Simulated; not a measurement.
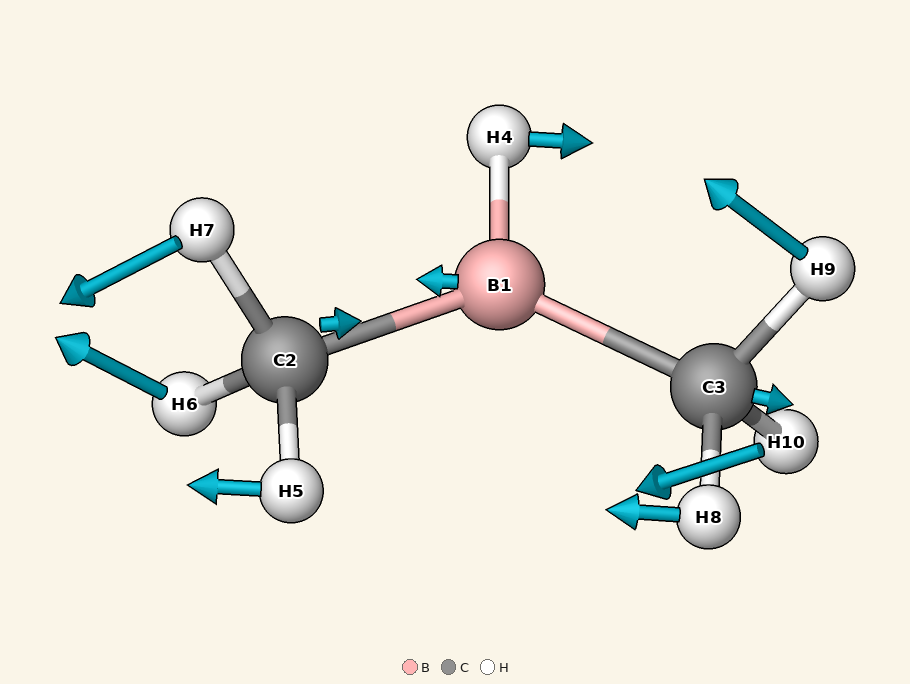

The arrows show one normal mode. Harmonic vibrations computed with RKS PBE0-D4/def2-TZVP at a stationary point of the same level. It is a saddle point of order 1.

**Estimate its harmonic wavenumber.**

1320 cm⁻¹; it is mode 13 of 24 counted from the lowest.

Time and hardware: the PBE0-D4/def2-TZVP vibrational analysis behind this (10 atoms in its input) took 1.9 min on 4 threads of Intel Xeon at 2.5 GHz. The host was shared, and the program was a development build.
